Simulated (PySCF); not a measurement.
# Run report: C₂H₆OSi₂, geometry relaxation

- system: C₂H₆OSi₂, SMILES C#C[SiH2][SiH2]O
- method: PBE0-D3(BJ)/def2-SVP geometry optimisation, gas phase (PySCF 2.14.0)

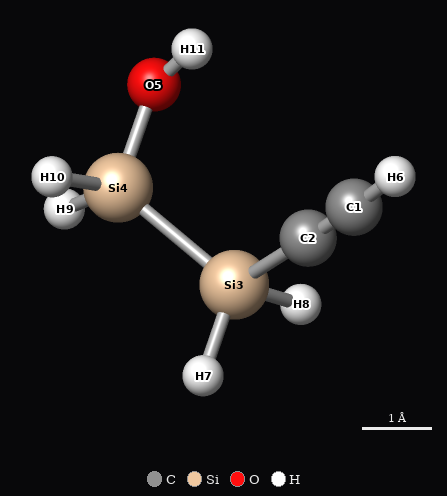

*The starting structure (ball-and-stick view, seen at a tilt; atoms are numbered from 1 in the order of the input).*

Bond lengths as drawn: C–C 1.19 Å, C–H 1.07 Å, C–Si 1.86 Å, H–O 0.96 Å, H–Si 1.46 to 1.50 Å, O–Si 1.64 Å and Si–Si 2.25 Å.

## Input file
```
{"job": {"xc": "PBE0", "basis": "def2-SVP", "d3": "d3bj", "grid": 1, "shake": 0.01, "kind": "geom"}, "charge": 0, "multiplicity": 1}
C      1.557840     2.057830     1.104870
C      1.338790     0.989130     0.626420
Si     0.958880    -0.679150    -0.102590
Si    -1.266000    -1.023520    -0.217730
O     -2.046070     0.135590    -1.085910
H      1.720780     3.037320     1.513840
H      1.666160    -1.646090     0.782580
H      1.707770    -0.669550    -1.387130
H     -1.698780    -2.193690    -0.968030
H     -1.914720    -1.096340     1.131140
H     -1.986540     1.062660    -0.843280
```

The first line tells a small driver script what to run in PySCF; the rest is the geometry in Å.

Machine: 1 CPU thread, shared host.

Run as:
```bash
OMP_NUM_THREADS=1 python <driver script> task.json out
```

## Log
```
step   0  E = -733.26901330  max force = 0.056531
step   1  E = -733.27840365  max force = 0.004593
step   2  E = -733.27862616  max force = 0.003030
step   3  E = -733.27882105  max force = 0.001346
step   4  E = -733.27896193  max force = 0.001120
step   5  E = -733.27907740  max force = 0.002014
step   6  E = -733.27912636  max force = 0.001934
step   7  E = -733.27917866  max force = 0.001120
step   8  E = -733.27924083  max force = 0.000773
step   9  E = -733.27930323  max force = 0.001299
step  10  E = -733.27936564  max force = 0.001505
step  11  E = -733.27941126  max force = 0.000967
step  12  E = -733.27945241  max force = 0.000511
step  13  E = -733.27947016  max force = 0.000509
step  14  E = -733.27948168  max force = 0.000302
optimisation converged
```

## Trajectory as extended XYZ (Å, eV, eV/Å), 15 frames, from step=0 to step=14
```
11
Properties=species:S:1:pos:R:3:forces:R:3 step=0 energy=-19953.26618
C     1.5578    2.0578    1.1049    0.3896   2.6599   1.0905
C     1.3388    0.9891    0.6264   -0.8652  -2.9069  -1.2220
Si    0.9589   -0.6792   -0.1026    1.7645   0.6839   0.4233
Si   -1.2660   -1.0235   -0.2177   -1.5428  -0.0336   0.3508
O    -2.0461    0.1356   -1.0859   -0.2145   0.9376  -0.5964
H     1.7208    3.0373    1.5138    0.0965   0.0201   0.0562
H     1.6662   -1.6461    0.7826   -0.0934  -0.2431   0.0730
H     1.7078   -0.6695   -1.3871   -0.1829  -0.1518  -0.2878
H    -1.6988   -2.1937   -0.9680    0.2248  -0.8606  -0.1979
H    -1.9147   -1.0963    1.1311    0.3426  -0.1031   0.2306
H    -1.9865    1.0627   -0.8433    0.0809  -0.0024   0.0797
11
Properties=species:S:1:pos:R:3:forces:R:3 step=1 energy=-19953.52170
C     1.4686    2.0709    1.0958   -0.1719  -0.0412  -0.0521
C     1.2622    0.9756    0.6045    0.2362  -0.0248  -0.0138
Si    1.0120   -0.6981   -0.1180   -0.1269   0.0503   0.0772
Si   -1.3104   -0.9986   -0.2228    0.0128   0.0228  -0.0301
O    -2.0083    0.2457   -1.0936   -0.0383  -0.0782   0.0016
H     1.6259    3.0427    1.5252    0.0378   0.0576   0.0351
H     1.6564   -1.7136    0.7669    0.0420  -0.0149   0.0142
H     1.6358   -0.7526   -1.4701    0.0540   0.0271  -0.0495
H    -1.6468   -2.2615   -0.9339   -0.0577  -0.0135  -0.0295
H    -1.8215   -1.0750    1.1825   -0.0448  -0.0006   0.0185
H    -1.8356    1.1388   -0.7823    0.0569   0.0154   0.0285
11
Properties=species:S:1:pos:R:3:forces:R:3 step=2 energy=-19953.52776
C     1.4586    2.0737    1.0878   -0.1299   0.0366  -0.0104
C     1.2707    0.9727    0.6025    0.1558  -0.0271   0.0014
Si    1.0135   -0.7025   -0.1135   -0.0538   0.0066   0.0174
Si   -1.3134   -1.0046   -0.2228   -0.0012  -0.0254   0.0077
O    -1.9998    0.2504   -1.0841   -0.0339   0.0089  -0.0102
H     1.6072    3.0503    1.5144    0.0241  -0.0133  -0.0005
H     1.6693   -1.7171    0.7678    0.0121   0.0086  -0.0054
H     1.6442   -0.7461   -1.4671    0.0037   0.0045   0.0017
H    -1.6705   -2.2573   -0.9462   -0.0080   0.0065  -0.0009
H    -1.8361   -1.0824    1.1803   -0.0068  -0.0125  -0.0043
H    -1.8055    1.1370   -0.7650    0.0378   0.0067   0.0034
11
Properties=species:S:1:pos:R:3:forces:R:3 step=3 energy=-19953.53306
C     1.4237    2.0756    1.0715   -0.0692   0.0502   0.0063
C     1.2785    0.9633    0.5976    0.0442  -0.0206   0.0187
Si    1.0176   -0.7153   -0.1083    0.0084  -0.0219  -0.0353
Si   -1.3143   -1.0096   -0.2196   -0.0053  -0.0229   0.0340
O    -1.9754    0.2712   -1.0623   -0.0162   0.0586   0.0033
H     1.5513    3.0590    1.4902    0.0127  -0.0259  -0.0105
H     1.6891   -1.7275    0.7649   -0.0079   0.0164  -0.0059
H     1.6478   -0.7467   -1.4645   -0.0245  -0.0204   0.0181
H    -1.6998   -2.2440   -0.9610    0.0276   0.0108   0.0069
H    -1.8443   -1.0965    1.1811    0.0145  -0.0194  -0.0131
H    -1.7359    1.1447   -0.7354    0.0158  -0.0049  -0.0224
11
Properties=species:S:1:pos:R:3:forces:R:3 step=4 energy=-19953.53689
C     1.3718    2.0737    1.0522   -0.0091   0.0485   0.0141
C     1.2788    0.9503    0.5911   -0.0378  -0.0147   0.0194
Si    1.0244   -0.7329   -0.1066    0.0412  -0.0350  -0.0576
Si   -1.3105   -1.0092   -0.2127   -0.0062   0.0006   0.0345
O    -1.9416    0.3023   -1.0329    0.0012   0.0509   0.0207
H     1.4720    3.0642    1.4617   -0.0006  -0.0261  -0.0119
H     1.7088   -1.7418    0.7601   -0.0141   0.0184  -0.0004
H     1.6460   -0.7589   -1.4673   -0.0272  -0.0284   0.0232
H    -1.7219   -2.2232   -0.9729    0.0329   0.0080   0.0016
H    -1.8408   -1.1103    1.1868    0.0158  -0.0179  -0.0137
H    -1.6489    1.1599   -0.7054    0.0040  -0.0043  -0.0299
11
Properties=species:S:1:pos:R:3:forces:R:3 step=5 energy=-19953.54004
C     1.2902    2.0653    1.0242    0.0571   0.0278   0.0156
C     1.2691    0.9307    0.5813   -0.1036  -0.0030   0.0056
Si    1.0361   -0.7602   -0.1070    0.0508  -0.0399  -0.0535
Si   -1.3008   -1.0023   -0.2017   -0.0095   0.0278   0.0174
O    -1.8869    0.3528   -0.9867    0.0168   0.0119   0.0313
H     1.3484    3.0643    1.4205   -0.0154  -0.0118  -0.0050
H     1.7330   -1.7622    0.7556   -0.0101   0.0167   0.0108
H     1.6433   -0.7857   -1.4735   -0.0105  -0.0235   0.0184
H    -1.7450   -2.1859   -0.9897    0.0188   0.0052  -0.0085
H    -1.8281   -1.1270    1.1963    0.0070  -0.0120  -0.0089
H    -1.5211    1.1845   -0.6652   -0.0015   0.0007  -0.0232
11
Properties=species:S:1:pos:R:3:forces:R:3 step=6 energy=-19953.54137
C     1.2374    2.0574    1.0069    0.0750   0.0016   0.0091
C     1.2537    0.9182    0.5746   -0.0995   0.0105  -0.0082
Si    1.0438   -0.7790   -0.1078    0.0358  -0.0294  -0.0272
Si   -1.2930   -0.9949   -0.1971   -0.0106   0.0292   0.0001
O    -1.8483    0.3880   -0.9562    0.0078  -0.0158   0.0258
H     1.2690    3.0604    1.3951   -0.0188   0.0009   0.0016
H     1.7437   -1.7731    0.7600   -0.0010   0.0133   0.0176
H     1.6464   -0.8096   -1.4749    0.0083  -0.0123   0.0089
H    -1.7552   -2.1569   -1.0059    0.0010   0.0060  -0.0137
H    -1.8190   -1.1380    1.1989   -0.0010  -0.0075  -0.0036
H    -1.4402    1.2018   -0.6394    0.0030   0.0036  -0.0104
11
Properties=species:S:1:pos:R:3:forces:R:3 step=7 energy=-19953.54279
C     1.2055    2.0526    0.9951    0.0576  -0.0292  -0.0025
C     1.2343    0.9109    0.5693   -0.0522   0.0254  -0.0168
Si    1.0485   -0.7928   -0.1065    0.0079  -0.0049   0.0088
Si   -1.2878   -0.9896   -0.1995   -0.0069   0.0128  -0.0140
O    -1.8226    0.4134   -0.9351   -0.0094  -0.0249   0.0120
H     1.2219    3.0575    1.3784   -0.0142   0.0113   0.0066
H     1.7450   -1.7754    0.7758    0.0063   0.0069   0.0204
H     1.6581   -0.8324   -1.4690    0.0221  -0.0013  -0.0030
H    -1.7582   -2.1335   -1.0287   -0.0154   0.0071  -0.0158
H    -1.8154   -1.1516    1.1932   -0.0071  -0.0059   0.0026
H    -1.3910    1.2151   -0.6186    0.0112   0.0026   0.0018
11
Properties=species:S:1:pos:R:3:forces:R:3 step=8 energy=-19953.54448
C     1.1799    2.0509    0.9807    0.0182  -0.0397  -0.0073
C     1.2096    0.9062    0.5629    0.0143   0.0234  -0.0222
Si    1.0514   -0.8069   -0.0993   -0.0206   0.0231   0.0359
Si   -1.2852   -0.9869   -0.2109    0.0005  -0.0125  -0.0183
O    -1.7989    0.4406   -0.9111   -0.0260  -0.0187  -0.0056
H     1.1851    3.0583    1.3574   -0.0039   0.0173   0.0082
H     1.7390   -1.7711    0.8090    0.0062  -0.0003   0.0187
H     1.6835   -0.8596   -1.4503    0.0260   0.0046  -0.0115
H    -1.7611   -2.1045   -1.0720   -0.0226   0.0085  -0.0143
H    -1.8200   -1.1798    1.1747   -0.0102  -0.0072   0.0059
H    -1.3451    1.2271   -0.5870    0.0180   0.0016   0.0103
11
Properties=species:S:1:pos:R:3:forces:R:3 step=9 energy=-19953.54618
C     1.1621    2.0535    0.9628   -0.0242  -0.0272  -0.0042
C     1.1866    0.9046    0.5569    0.0668   0.0071  -0.0184
Si    1.0514   -0.8196   -0.0843   -0.0338   0.0433   0.0364
Si   -1.2860   -0.9878   -0.2313    0.0080  -0.0290  -0.0089
O    -1.7783    0.4689   -0.8824   -0.0328  -0.0037  -0.0132
H     1.1606    3.0647    1.3296    0.0079   0.0145   0.0048
H     1.7238   -1.7621    0.8578   -0.0018  -0.0059   0.0133
H     1.7192   -0.8882   -1.4174    0.0171   0.0018  -0.0115
H    -1.7641   -2.0688   -1.1370   -0.0143   0.0074  -0.0103
H    -1.8356   -1.2261    1.1415   -0.0094  -0.0091   0.0028
H    -1.3015    1.2350   -0.5421    0.0166   0.0009   0.0091
11
Properties=species:S:1:pos:R:3:forces:R:3 step=10 energy=-19953.54788
C     1.1674    2.0619    0.9514   -0.0520  -0.0058  -0.0003
C     1.1774    0.9093    0.5557    0.0774  -0.0086  -0.0075
Si    1.0472   -0.8228   -0.0657   -0.0270   0.0479   0.0182
Si   -1.2905   -0.9927   -0.2551    0.0142  -0.0296   0.0039
O    -1.7769    0.4835   -0.8638   -0.0195   0.0151  -0.0030
H     1.1714    3.0768    1.3086    0.0152   0.0036  -0.0007
H     1.6981   -1.7504    0.9065   -0.0111  -0.0087   0.0053
H     1.7520   -0.9073   -1.3796   -0.0002  -0.0069  -0.0047
H    -1.7586   -2.0427   -1.2019    0.0023   0.0023  -0.0053
H    -1.8582   -1.2770    1.1019   -0.0051  -0.0081  -0.0031
H    -1.2912    1.2355   -0.5039    0.0057  -0.0012  -0.0028
11
Properties=species:S:1:pos:R:3:forces:R:3 step=11 energy=-19953.54912
C     1.1671    2.0703    0.9393   -0.0444   0.0139   0.0040
C     1.1766    0.9136    0.5561    0.0497  -0.0158   0.0033
Si    1.0436   -0.8244   -0.0473   -0.0048   0.0306  -0.0069
Si   -1.2929   -0.9965   -0.2748    0.0082  -0.0084   0.0107
O    -1.7750    0.4976   -0.8425   -0.0072   0.0108   0.0116
H     1.1746    3.0895    1.2850    0.0130  -0.0059  -0.0044
H     1.6726   -1.7439    0.9475   -0.0148  -0.0050  -0.0005
H     1.7762   -0.9247   -1.3457   -0.0121  -0.0135   0.0036
H    -1.7484   -2.0163   -1.2601    0.0175  -0.0025  -0.0018
H    -1.8789   -1.3260    1.0644   -0.0005  -0.0043  -0.0073
H    -1.2775    1.2350   -0.4678   -0.0047   0.0002  -0.0122
11
Properties=species:S:1:pos:R:3:forces:R:3 step=12 energy=-19953.55024
C     1.1841    2.0815    0.9388   -0.0251   0.0176   0.0013
C     1.1866    0.9228    0.5614    0.0084  -0.0118   0.0073
Si    1.0393   -0.8161   -0.0331    0.0090   0.0062  -0.0158
Si   -1.2947   -1.0013   -0.2890    0.0043   0.0102   0.0057
O    -1.7931    0.4942   -0.8398    0.0124   0.0134   0.0263
H     1.2040    3.1029    1.2778    0.0049  -0.0100  -0.0042
H     1.6453   -1.7369    0.9751   -0.0097  -0.0017  -0.0038
H     1.7889   -0.9329   -1.3208   -0.0166  -0.0136   0.0072
H    -1.7243   -2.0116   -1.2958    0.0207  -0.0056   0.0006
H    -1.8942   -1.3614    1.0362    0.0028  -0.0001  -0.0061
H    -1.3038    1.2330   -0.4567   -0.0110  -0.0046  -0.0186
11
Properties=species:S:1:pos:R:3:forces:R:3 step=13 energy=-19953.55072
C     1.1650    2.0853    0.9252    0.0041   0.0162   0.0019
C     1.1858    0.9227    0.5604   -0.0132  -0.0061   0.0081
Si    1.0409   -0.8204   -0.0213    0.0164  -0.0117  -0.0185
Si   -1.2905   -0.9997   -0.2975   -0.0083   0.0262   0.0006
O    -1.7837    0.5097   -0.8146    0.0025  -0.0137   0.0198
H     1.1776    3.1102    1.2535   -0.0029  -0.0058  -0.0020
H     1.6312   -1.7373    0.9995   -0.0033   0.0033  -0.0020
H     1.8007   -0.9530   -1.3012   -0.0081  -0.0073   0.0065
H    -1.7083   -1.9867   -1.3320    0.0175  -0.0051   0.0006
H    -1.9020   -1.3935    1.0123    0.0019   0.0025  -0.0035
H    -1.2784    1.2369   -0.4302   -0.0065   0.0015  -0.0116
11
Properties=species:S:1:pos:R:3:forces:R:3 step=14 energy=-19953.55104
C     1.1656    2.0881    0.9260    0.0082   0.0038  -0.0019
C     1.1875    0.9253    0.5616   -0.0109   0.0012   0.0032
Si    1.0421   -0.8177   -0.0198    0.0054  -0.0090  -0.0048
Si   -1.2882   -0.9996   -0.2977   -0.0058   0.0155  -0.0040
O    -1.7906    0.5060   -0.8158    0.0010  -0.0117   0.0122
H     1.1785    3.1130    1.2538   -0.0049  -0.0005   0.0001
H     1.6276   -1.7351    1.0030    0.0015   0.0022  -0.0003
H     1.8015   -0.9563   -1.2988   -0.0004  -0.0005   0.0016
H    -1.6946   -1.9906   -1.3330    0.0065  -0.0026   0.0000
H    -1.9007   -1.3970    1.0103    0.0001   0.0018  -0.0004
H    -1.2904    1.2383   -0.4352   -0.0005  -0.0002  -0.0058
```

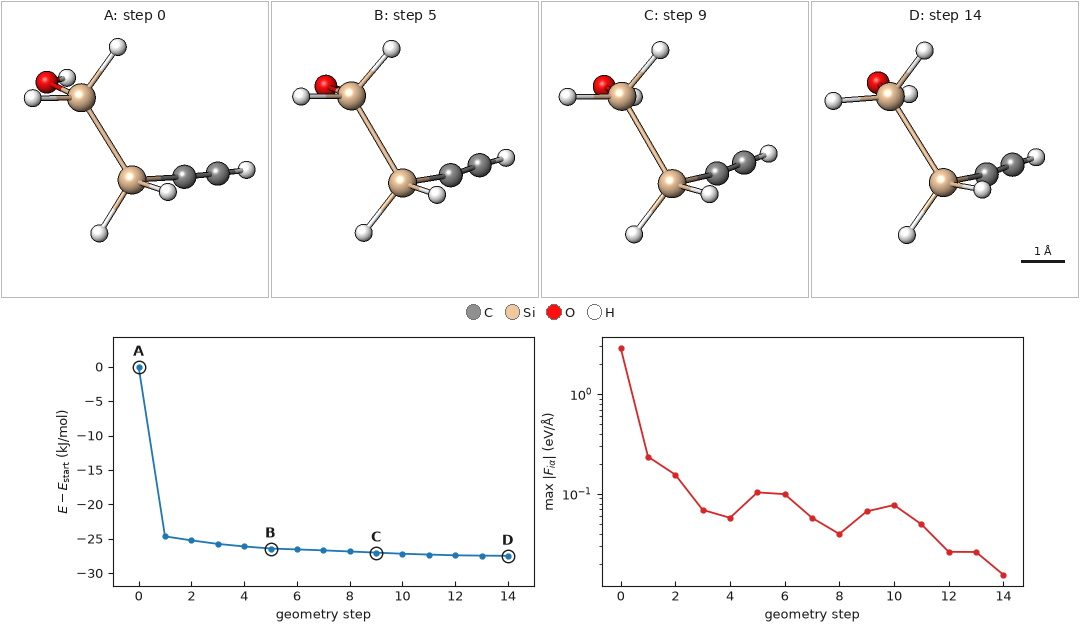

*Frames of the relaxation (ball-and-stick view, seen at a tilt) above the curves, on which the letters mark them (steps are counted from 0).*

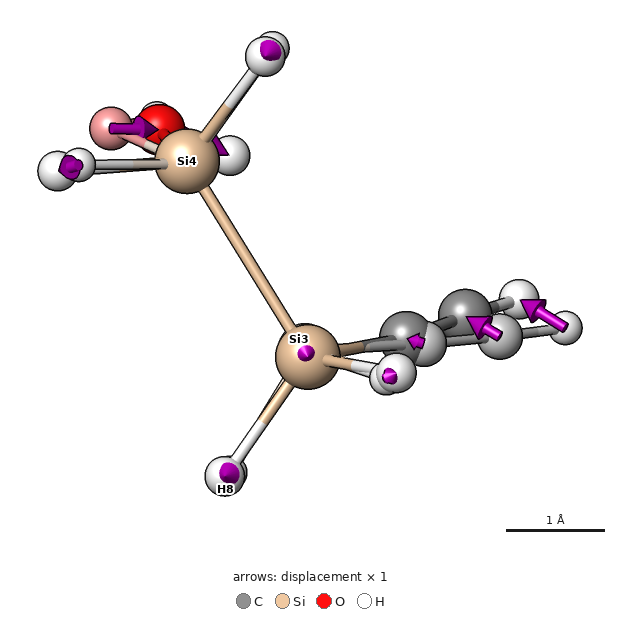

*Start (faint) and end (solid) with the displacements as pink arrows, at true length (ball-and-stick view, seen at a tilt). The two geometries are laid on each other by the best rigid fit.*

Over 14 geometry steps the energy falls by 27.5 kJ/mol. Largest force component: 2.9 eV/Å at the start, 0.015 eV/Å at the end. The largest move after the best rigid fit is that of H11, 0.84 Å. By element the largest moves are H 0.84 Å, O 0.56 Å, C 0.43 Å, Si 0.16 Å. Among the contacts that change: Si3–Si4 2.254 → 2.354 Å, Si4–H9 1.456 → 1.490 Å, C1–C2 1.191 → 1.219 Å, Si4–O5 1.645 → 1.670 Å. Among the angles that change: C2–Si3–Si4 111.0° → 100.9°, O5–Si4–H9 98.8° → 107.6°, Si3–Si4–O5 112.8° → 105.4°. (Atoms are counted from 1 in the order of the input.)

## Results in brief

```csv
quantity,value
outcome,converged
total energy,−733.279482 hartree
dipole moment,1.29 D
point group,C1
wall time,44 s
peak memory,0.46 GiB
```

Hardware: one thread of Intel Xeon 6975P-C. The machine was shared with other jobs.
